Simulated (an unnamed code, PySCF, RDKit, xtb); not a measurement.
# CH6AlFGe: a search for the lowest isomer, part 3 of 3

Task: start from the formula CH6AlFGe, draw up candidate structures, narrow them down in stages, and characterise the one that lies lowest at 298.15 K.

xtb, the unnamed code and PySCF; isolated molecules. The steps go on from the part before.

## (15) Frequencies after a tight-binding relaxation (GFN2-xTB)

start.xyz

```xyz
10
c422b
C      0.024489    -0.737882     2.129675
Al    -1.749208    -0.547972     1.358373
F     -2.936824    -1.590695     1.910659
Ge    -2.438756     1.082987    -0.359344
H      0.037872    -0.317964     3.150693
H      0.801110    -0.216147     1.548860
H      0.308866    -1.799142     2.218918
H     -2.038227     0.600049    -1.771406
H     -3.957982     1.339096    -0.382228
H     -1.740063     2.445280    -0.156434
```

The run is started by

```bash
$ xtb start.xyz --gfn 2 --ohess tight
```

The log of the run, cut to the lines that bear on the results:

```text
[...]
         ::                     SUMMARY                     ::
         :::::::::::::::::::::::::::::::::::::::::::::::::::::
         :: total energy             -12.996048975448 Eh    ::
         :: gradient norm              0.000264363904 Eh/a0 ::
         :: HOMO-LUMO gap              4.049720506931 eV    ::
         ::.................................................::
         :: SCC energy               -13.092149494639 Eh    ::
         :: -> isotropic ES            0.037121379214 Eh    ::
         :: -> anisotropic ES          0.002067587314 Eh    ::
         :: -> anisotropic XC         -0.000753484062 Eh    ::
         :: -> dispersion             -0.004323784423 Eh    ::
         :: repulsion energy           0.096100519190 Eh    ::
         :: add. restraining           0.000000000000 Eh    ::
         :: total charge              -0.000000000000 e     ::
         :::::::::::::::::::::::::::::::::::::::::::::::::::::
[...]
          | TOTAL ENERGY              -12.996048975454 Eh   |
          | TOTAL ENTHALPY            -12.928865993650 Eh   |
          | TOTAL FREE ENERGY         -12.972913802981 Eh   |
          | GRADIENT NORM               0.000264369864 Eh/α |
[...]
```

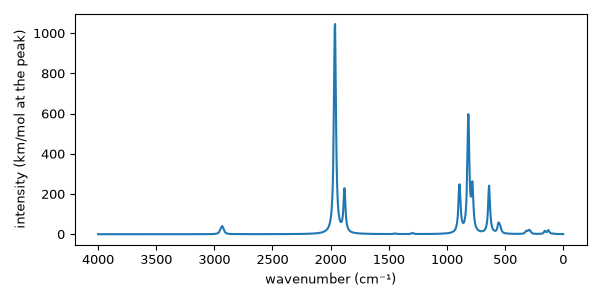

Harmonic infrared spectrum, unscaled, lines broadened by 10 cm⁻¹.

## (16) Electronic excitations (TD-B3LYP/def2-SVPD)

An in-house driver calls PySCF's response routines at TD-B3LYP/def2-SVPD; it has no typed input.

The log of the run:

```text
coarse grid: 39080 points
cycle   1  E = -2460.6042306302  dE = -6.585e-01  |g| = 7.745e-01  |ddm| = 3.297e+00
cycle   2  E = -2460.3892510240  dE =  2.150e-01  |g| = 1.354e+00  |ddm| = 1.656e+00
cycle   3  E = -2460.7072986557  dE = -3.180e-01  |g| = 1.724e-01  |ddm| = 1.081e+00
cycle   4  E = -2460.7121577073  dE = -4.859e-03  |g| = 3.792e-02  |ddm| = 1.676e-01
cycle   5  E = -2460.7124678982  dE = -3.102e-04  |g| = 1.073e-02  |ddm| = 5.554e-02
cycle   6  E = -2460.7125027148  dE = -3.482e-05  |g| = 1.574e-03  |ddm| = 1.590e-02
cycle   7  E = -2460.7125031950  dE = -4.802e-07  |g| = 5.864e-04  |ddm| = 2.722e-03
final grid: 79976 points
cycle   8  E = -2460.7125307497  dE = -3.552e-08  |g| = 7.744e-04  |ddm| = 3.002e-03
cycle   9  E = -2460.7125307072  dE =  4.252e-08  |g| = 1.010e-03  |ddm| = 1.701e-03
cycle  10  E = -2460.7125308387  dE = -1.316e-07  |g| = 7.930e-05  |ddm| = 8.471e-04
cycle  11  E = -2460.7125308400  dE = -1.264e-09  |g| = 1.971e-05  |ddm| = 8.370e-05
cycle  12  E = -2460.7125308401  dE = -6.867e-11  |g| = 1.399e-06  |ddm| = 2.129e-05
converged SCF energy = -2460.7125308401

Static polarisability (au): isotropic 75.569, principal 63.781 68.767 94.160

Singlet excitations
state   eV       nm        f      main configurations
  1   4.8646    254.9   0.01284   H->L 0.98
  2   5.9391    208.8   0.22810   H->L+1 0.96
  3   6.5111    190.4   0.09355   H->L+2 0.90
  4   6.7918    182.5   0.01485   H-1->L 0.91
  5   7.0052    177.0   0.02215   H-2->L 0.84
  6   7.1350    173.8   0.03911   H-3->L 0.91
  7   7.2439    171.2   0.01557   H->L+3 0.91
  8   7.5118    165.1   0.01790   H->L+5 0.60, H->L+4 0.32

Triplet excitations (Tamm-Dancoff, eV): 4.2796 5.3380 5.8497
```

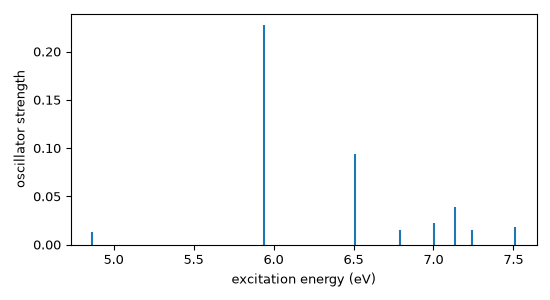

Vertical excitations as sticks.

The roots found:

| excited state | energy (eV) | strength |
| --- | --- | --- |
| 1 | 4.865 | 0.0128 |
| 2 | 5.939 | 0.2281 |
| 3 | 6.511 | 0.0935 |
| 4 | 6.792 | 0.0149 |
| 5 | 7.005 | 0.0221 |
| 6 | 7.135 | 0.0391 |
| 7 | 7.244 | 0.0156 |
| 8 | 7.512 | 0.0179 |

## (17) NMR shieldings (GIAO PBE0/pcSseg-1)

An in-house driver calls PySCF's response routines at GIAO PBE0/pcSseg-1; it has no typed input.

The log of the run:

```text
coarse grid: 39080 points
cycle   1  E = -2460.1891344350  dE = -7.319e-01  |g| = 1.057e+00  |ddm| = 2.842e+00
cycle   2  E = -2460.0330164075  dE =  1.561e-01  |g| = 1.404e+00  |ddm| = 1.428e+00
cycle   3  E = -2460.3014978714  dE = -2.685e-01  |g| = 2.316e-01  |ddm| = 1.030e+00
cycle   4  E = -2460.3086710283  dE = -7.173e-03  |g| = 6.064e-02  |ddm| = 1.562e-01
cycle   5  E = -2460.3091676182  dE = -4.966e-04  |g| = 1.010e-02  |ddm| = 4.978e-02
cycle   6  E = -2460.3091948517  dE = -2.723e-05  |g| = 1.988e-03  |ddm| = 1.337e-02
cycle   7  E = -2460.3091956992  dE = -8.475e-07  |g| = 7.442e-04  |ddm| = 2.179e-03
final grid: 79976 points
cycle   8  E = -2460.3092128962  dE = -1.251e-08  |g| = 9.689e-04  |ddm| = 1.383e-03
cycle   9  E = -2460.3092128397  dE =  5.644e-08  |g| = 1.209e-03  |ddm| = 1.431e-03
cycle  10  E = -2460.3092130305  dE = -1.908e-07  |g| = 4.486e-05  |ddm| = 7.340e-04
cycle  11  E = -2460.3092130309  dE = -4.152e-10  |g| = 1.813e-05  |ddm| = 5.016e-05
converged SCF energy = -2460.3092130309

GIAO shielding tensors (ppm)
atom      isotropic    diamagn.    paramagn.     s11        s22        s33       span
  0 C      188.746     253.532     -64.785    180.319    185.406    200.514     20.195
  1 Al     328.912     793.315    -464.403    194.468    317.453    474.816    280.349
  2 F      279.175     466.807    -187.631    145.695    329.156    362.675    216.980
  3 Ge    1754.809    2760.569   -1005.760   1705.351   1757.845   1801.231     95.881
  4 H       31.363      28.223       3.140     27.523     28.190     38.376     10.853
  5 H       31.420      32.526      -1.106     27.310     29.523     37.427     10.117
  6 H       31.276      29.291       1.985     26.898     28.078     38.852     11.954
  7 H       28.139      30.220      -2.080     22.450     22.778     39.191     16.741
  8 H       28.166      28.205      -0.039     22.100     22.716     39.682     17.583
  9 H       28.202      29.983      -1.781     22.330     23.042     39.233     16.903
```

Isotropic shieldings, averaged over atoms that the bond graph makes equivalent (absolute, not shifts):

| atoms | shielding (ppm) |
| --- | --- |
| C1 | 188.7 |
| Al2 | 328.9 |
| F3 | 279.2 |
| Ge4 | 1754.8 |
| H5, H6, H7 | 31.35 |
| H8, H9, H10 | 28.17 |

## (18) The cation at the same geometry (PBE0/def2-TZVPD)

input.yaml

```yaml
crystal:
  periodic: [false, false, false]
  atoms:
    - {symbol: C, position_ang: [0.024489, -0.737882, 2.129675]}
    - {symbol: Al, position_ang: [-1.749208, -0.547972, 1.358373]}
    - {symbol: F, position_ang: [-2.936824, -1.590695, 1.910659]}
    - {symbol: Ge, position_ang: [-2.438756, 1.082987, -0.359344]}
    - {symbol: H, position_ang: [0.037872, -0.317964, 3.150693]}
    - {symbol: H, position_ang: [0.801110, -0.216147, 1.548860]}
    - {symbol: H, position_ang: [0.308866, -1.799142, 2.218918]}
    - {symbol: H, position_ang: [-2.038227, 0.600049, -1.771406]}
    - {symbol: H, position_ang: [-3.957982, 1.339096, -0.382228]}
    - {symbol: H, position_ang: [-1.740063, 2.445280, -0.156434]}
basis:
  gaussian:
    orbitals: def2-TZVPD
total_charge: 1
hamiltonian:
  xc: {name: PBE0}
magnetization:
  spin_polarized: true
  initial_magnetization: 1
```

The run is started by

```bash
$ dft run input.yaml --threads 2 --pin off --max-ram 4350MiB --events-out events.jsonl --progress --plain --runs-dir runs
```

The log of the run, cut to the lines that bear on the results:

```text
Warning: RAYON_NUM_THREADS=2 ignored (pool sized by the plan → 2); use --threads N
[... 2 set-up lines as earlier in the session ...]
[...]
1397 factors; their error is unknown
[...]
mean field -66947.33873175 eV, -2460.2693198560 hartree, gradient 4.0e-5 eV, S^2 0.759106; 0 other end points of the search recorded, 0 dependent functions left out
reference -66947.33877176 eV, -2460.2693213261 hartree; 33, 32 occupied and 195, 196 virtual orbitals, 1397 factors
Total energy: -66947.33877176 eV, -2460.2693213261 hartree
```

Wall time 9.6 s (2 threads of Arm Neoverse V2, shared host); peak memory 0.84 GiB.

Difference from the parent: 9.54 eV.

## (19) The anion at the same geometry (PBE0/def2-TZVPD)

input.yaml, as its differences from that of step 18:

```diff
@@ -16,5 +16,3 @@
     orbitals: def2-TZVPD
-total_charge: 1
-hamiltonian:
-  xc: {name: PBE0}
+total_charge: -1
 magnetization:
@@ -22 +20,5 @@
   initial_magnetization: 1
+hamiltonian:
+  xc: pbe0
+scf:
+  lower_state_search: off
```

The run is started by

```bash
$ dft run input.yaml --threads 2 --pin off --max-ram 4350MiB --events-out events.jsonl --progress --plain --runs-dir runs
```

The log of the run, cut to the lines that bear on the results:

```text
Warning: RAYON_NUM_THREADS=2 ignored (pool sized by the plan → 2); use --threads N
[... 2 set-up lines as earlier in the session ...]
[...]
1397 factors; their error is unknown
[...]
mean field -66956.77794207 eV, -2460.6162044369 hartree, gradient 2.3e-6 eV, S^2 0.757387; 0 other end points of the search recorded, 0 dependent functions left out
reference -66956.77799322 eV, -2460.6162063168 hartree; 34, 33 occupied and 194, 195 virtual orbitals, 1397 factors
Total energy: -66956.77799322 eV, -2460.6162063168 hartree
Checks for a lower state left out: stability, starts, cluster_reference, orbital_swaps, neighbouring_geometries, increment
```

It took 12 s on 2 threads of Arm Neoverse V2, shared host; peak memory 0.85 GiB.

Parent less the species with the added electron: -0.10 eV. The extra electron isn't bound at this geometry, so the number measures the basis, not the molecule.

## (20) The triplet at the same geometry (PBE0/def2-TZVPD)

input.yaml

```yaml
crystal:
  periodic: [false, false, false]
  atoms:
    - symbol: C
      position_ang: [0.024489, -0.737882, 2.129675]
    - symbol: Al
      position_ang: [-1.749208, -0.547972, 1.358373]
    - symbol: F
      position_ang: [-2.936824, -1.590695, 1.910659]
    - symbol: Ge
      position_ang: [-2.438756, 1.082987, -0.359344]
    - symbol: H
      position_ang: [0.037872, -0.317964, 3.150693]
    - symbol: H
      position_ang: [0.801110, -0.216147, 1.548860]
    - symbol: H
      position_ang: [0.308866, -1.799142, 2.218918]
    - symbol: H
      position_ang: [-2.038227, 0.600049, -1.771406]
    - symbol: H
      position_ang: [-3.957982, 1.339096, -0.382228]
    - symbol: H
      position_ang: [-1.740063, 2.445280, -0.156434]
basis:
  gaussian:
    orbitals: def2-TZVPD
magnetization:
  spin_polarized: true
  initial_magnetization: 2
hamiltonian:
  xc: pbe0
```

The run is started by

```bash
$ dft run input.yaml --threads 2 --pin off --max-ram 4350MiB --events-out events.jsonl --progress --plain --runs-dir runs
```

The log of the run, cut to the lines that bear on the results:

```text
Warning: RAYON_NUM_THREADS=2 ignored (pool sized by the plan → 2); use --threads N
[... 2 set-up lines as earlier in the session ...]
[...]
1397 factors; their error is unknown
[...]
mean field -66952.63094290 eV, -2460.4638050282 hartree, gradient 4.1e-5 eV, S^2 2.004259; 2 other end points of the search recorded, 0 dependent functions left out
reference -66952.63098905 eV, -2460.4638067245 hartree; 34, 32 occupied and 194, 196 virtual orbitals, 1397 factors
Total energy: -66952.63098905 eV, -2460.4638067245 hartree
```

Wall time 13 s (2 threads of Arm Neoverse V2, shared host); peak memory 0.84 GiB.

It lies 4.25 eV above the singlet.

## (21) Results

What follows sums up all 3 parts.

| quantity | value |
| --- | --- |
| lowest structure found | [CH3][Al]([F])[GeH3], singlet, C1 |
| next finalist | [CH3][GeH2][AlH][F], singlet, 7.9 kcal/mol higher in G |
| share at equilibrium, among the finalists | 100.0 % |
| funnel | 37 starts, 30 minima at GFN2-xTB, 12 screening runs, 2 rescued, 5 relaxed, 4 ranked |
| harmonic wavenumbers, lowest and highest (PBE0-D3(BJ)/def2-SVP) | 6 and 3163 cm⁻¹ |
| rotational constants, same geometry | 0.1855, 0.05109, 0.04096 cm⁻¹ |
| dipole moment (PBE0/def2-TZVPD) | 1.80 D |
| HOMO energy (PBE0/def2-TZVPD) | -7.61 eV |
| LUMO energy (PBE0/def2-TZVPD) | -1.37 eV |
| HOMO–LUMO gap (PBE0/def2-TZVPD) | 6.24 eV |
| lowest excitation (TD-B3LYP/def2-SVPD) | 4.86 eV (f = 0.013) |
| strongest of the states computed, same level | 5.94 eV (f = 0.228) |
| lowest triplet excitation, same level, Tamm-Dancoff | 4.28 eV |
| vertical ionisation energy | 9.54 eV |
| vertical electron affinity | -0.10 eV (unbound: the value depends on the basis) |
| vertical triplet less singlet | +4.25 eV |

**Reading.** The lowest structure found is `[CH3][Al]([F])[GeH3]`. Among the finalists first place is clear (7.9 kcal/mol); structures outside the list aren't covered. HF/STO-3G, r2SCAN-D4/def2-SVP, PBE0-D3(BJ)/def2-SVP, HF/def2-SVP and MP2/def2-SVP already put its bonding pattern lowest among the structures in one piece; GFN2-xTB favours the singlet [CH3][Ge][AlH3][F] ‡ (c691, not a finalist). Lowest found is not proven lowest: the search is finite, and each finalist counts with one conformer. Patterns outside the rules of the enumeration were met only by chance.

‡ marks the bonded skeleton alone, with all bonds drawn single: no Lewis structure was assigned that passes a check against the bond lengths.
